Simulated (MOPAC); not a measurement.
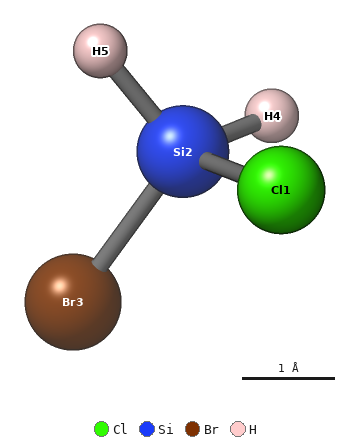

*The structure as given in the input (ball-and-stick view, seen at a tilt; atoms are numbered from 1 in the order of the input).*

**Run report: SiH2BrCl (charge +1), single-point calculation**

SiH2BrCl, charge +1, multiplicity 2, computed with PM6, unrestricted (MOPAC 23.2.5).

The geometry was optimised with PM6.

## Input file (run.mop)
```
PM6 UHF 1SCF DOUBLET DISP CHARGE=1 AUX(PRECISION=6) T=10M THREADS=1
PM6 energy

Cl    -0.880131 +1    -0.599047 +1     1.721040 +1
Si     0.103540 +1    -0.068084 +1    -0.008531 +1
Br    -0.966175 +1     1.316579 +1    -1.326403 +1
H      0.345210 +1    -1.308867 +1    -0.750250 +1
H      1.357400 +1     0.570035 +1     0.402239 +1
```

Run as:
```bash
mopac run.mop
```

## What the program printed
```
MOPAC v23.2.5
PM6 CALCULATION RESULTS

 *  PM6        - The PM6 Hamiltonian to be used
 *  DOUBLET    - SPIN STATE DEFINED AS A DOUBLET
 *  UHF        - UNRESTRICTED HARTREE-FOCK CALCULATION
 *
 *
 *
 *                 CHARGE ON SYSTEM = +1
 *
 *
 *
 *  1SCF       - DO 1 SCF AND THEN STOP
 *  THREADS=1  - MULTI-THREADING NOT USED
 *  AUX        - OUTPUT AUXILIARY INFORMATION
 *  DISP       - PRINT DISPERSION AND HYDROGEN BOND ENERGIES
PM6 UHF 1SCF DOUBLET DISP CHARGE=1 AUX(PRECISION=6) T=10M THREADS=1
 PM6 energy

   ATOM   CHEMICAL          X               Y               Z
  NUMBER   SYMBOL      (ANGSTROMS)     (ANGSTROMS)     (ANGSTROMS)

     1      Cl         -0.88013100  *  -0.59904700  *   1.72104000  *
     2      Si          0.10354000  *  -0.06808400  *  -0.00853100  *
     3      Br         -0.96617500  *   1.31657900  *  -1.32640300  *
     4       H          0.34521000  *  -1.30886700  *  -0.75025000  *
     5       H          1.35740000  *   0.57003500  *   0.40223900  *

          CARTESIAN COORDINATES

    NO.       ATOM           X           Y           Z

     1        Cl         -0.8801     -0.5990      1.7210
     2        Si          0.1035     -0.0681     -0.0085
     3        Br         -0.9662      1.3166     -1.3264
     4         H          0.3452     -1.3089     -0.7503
     5         H          1.3574      0.5700      0.4022

           Empirical Formula: H2 Cl Si Br  =     5 atoms

      MOLECULAR POINT GROUP   :   Cs

 DOUBLET STATE CALCULATION

          UHF CALCULATION, NO. OF ALPHA ELECTRONS =   10
                           NO. OF BETA  ELECTRONS =    9

 -------------------------------------------------------------------------------
 PM6 UHF 1SCF DOUBLET DISP CHARGE=1 AUX(PRECISION=6) T=10M THREADS=1
 PM6 energy

     1SCF WAS SPECIFIED, SO BFGS WAS NOT USED
     SCF FIELD WAS ACHIEVED

                              PM6 CALCULATION

          FINAL HEAT OF FORMATION =        183.07012 KCAL/MOL =     765.96540 KJ/MOL

          TOTAL ENERGY            =     -13248.04085 KCAL/MOL = ELECTRONIC ENERGY + CORE-CORE REPULSION
          ENERGY OF ATOMS         =      13431.11098 KCAL/MOL
                              SUM =        183.07012 KCAL/MOL
          DISPERSION ENERGY       =          0.00000 KCAL/MOL
                              SUM =        183.07012 KCAL/MOL = FINAL HEAT OF FORMATION

          TOTAL ENERGY            =       -574.48942 EV
          ELECTRONIC ENERGY       =      -1214.52129 EV
          CORE-CORE REPULSION     =        640.03187 EV
          COSMO AREA              =        119.58 SQUARE ANGSTROMS
          COSMO VOLUME            =        109.21 CUBIC ANGSTROMS

          IONIZATION POTENTIAL    =         15.611984 EV
          ALPHA SOMO LUMO (EV)    =        -15.782 -6.149
          BETA  SOMO LUMO (EV)    =        -15.612-10.036
          NO. OF ALPHA ELECTRONS  =         10
          NO. OF BETA  ELECTRONS  =          9
          MOLECULAR WEIGHT        =        145.4583         POINT GROUP:  Cs

          MOLECULAR DIMENSIONS (Angstroms)

            Atom       Atom       Distance
           Br     3   Cl     1     3.60055
            H     4    H     5     2.42550
            H     4   Cl     1     1.95025

          SCF CALCULATIONS        =          1

          WALL-CLOCK TIME         =      0.023 SECONDS
          COMPUTATION TIME        =      0.022 SECONDS

   ATOM   CHEMICAL          X               Y               Z
  NUMBER   SYMBOL      (ANGSTROMS)     (ANGSTROMS)     (ANGSTROMS)

     1      Cl         -0.88013100  *  -0.59904700  *   1.72104000  *
     2      Si          0.10354000  *  -0.06808400  *  -0.00853100  *
     3      Br         -0.96617500  *   1.31657900  *  -1.32640300  *
     4       H          0.34521000  *  -1.30886700  *  -0.75025000  *
     5       H          1.35740000  *   0.57003500  *   0.40223900  *

                             CARTESIAN COORDINATES

   1   Cl       -0.880131000    -0.599047000     1.721040000
   2   Si        0.103540000    -0.068084000    -0.008531000
   3   Br       -0.966175000     1.316579000    -1.326403000
   4    H        0.345210000    -1.308867000    -0.750250000
   5    H        1.357400000     0.570035000     0.402239000

           Empirical Formula: H2 Cl Si Br  =     5 atoms

      MOLECULAR POINT GROUP   :   Cs

          ALPHA EIGENVALUES
 -33.55710 -30.68750 -24.21011 -19.54856 -18.59345 -18.35957 -17.35983 -17.08860
 -16.14212 -15.78212  -6.14950  -5.47489  -4.49936  -4.28932  -3.87900  -3.87521
  -3.12383  -1.22214  -0.82690  83.12282  83.29505  83.34094  83.92589  83.92683
 101.40258 101.63164 101.91225 102.89938 102.92458

           BETA EIGENVALUES
 -30.75531 -29.85737 -23.76228 -18.27267 -17.90299 -17.51674 -16.69045 -16.06375
 -15.61198 -10.03617  -5.92613  -5.46441  -4.35174  -4.27905  -3.86364  -3.84770
  -3.09208  -0.95620  -0.54784  83.11310  83.28502  83.33993  83.92740  83.92749
 103.24728 103.25727 104.12392 104.40850 104.64353

              NET ATOMIC CHARGES AND DIPOLE CONTRIBUTIONS

  ATOM NO.   TYPE          CHARGE      No. of ELECS.   s-Pop       p-Pop       d-Pop
    1         Cl          -0.124034        7.1240     1.99531     5.12619     0.00253
    2         Si           0.680214        3.3198     1.15286     1.54387     0.62306
    3         Br           0.372284        6.6277     1.94035     4.68288     0.00449
    4          H           0.035766        0.9642     0.96423
    5          H           0.035770        0.9642     0.96423
 DIPOLE           X         Y         Z       TOTAL
 POINT-CHG.     2.854    -0.323    -1.980     3.489
 HYBRID        -0.920     0.565    -0.113     1.085
 SUM            1.934     0.242    -2.093     2.860

          ATOMIC ORBITAL ELECTRON POPULATIONS

     Atom    s        px        py        pz      x^2-y^2     xz        z^2       yz        xy
    1 Cl   1.99531   1.77347   1.82530   1.52743   0.00015   0.00085   0.00076   0.00057   0.00020
    2 Si   1.15286   0.50439   0.57064   0.46884   0.08448   0.10378   0.12777   0.19360   0.11342
    3 Br   1.94035   1.72066   1.33583   1.62639   0.00071   0.00096   0.00060   0.00123   0.00098
    4  H   0.96423
    5  H   0.96423

                    (SZ)    =    0.500000
                    (S**2)  =    0.760142

          ATOMIC ORBITAL SPIN POPULATIONS

    Atom   Total    s     px     py     pz   x^2-y^2  xz     z^2    yz     xy
         Atomic
    1 Cl -0.0066 -0.000 -0.001 -0.000 -0.005  0.000 -0.000 -0.000 -0.000  0.000
    2 Si -0.0311 -0.025 -0.014 -0.026 -0.014  0.037  0.011 -0.007 -0.004  0.012
    3 Br  0.8331  0.012  0.144  0.488  0.189 -0.000 -0.000 -0.000  0.000 -0.000
    4  H  0.1023  0.102
    5  H  0.1023  0.102

 *                    *
 * JOB ENDED NORMALLY *
 *                    *

 TOTAL JOB TIME:             0.03 SECONDS

 == MOPAC DONE ==
```

## Key numbers

| quantity | value |
| --- | --- |
| outcome | converged |
| total energy | −21.112097 hartree |
| dispersion energy | 0.000000 hartree |
| heat of formation | 183.07 kcal/mol |
| basis functions | 29 |
| ⟨S²⟩ | 0.760 |
| hardware | 1 thread of Arm Neoverse N1, 98 GiB of memory available, shared host |
| peak memory | 0.072 GiB |

## Remarks

MOPAC's energies along a path are heats of formation.
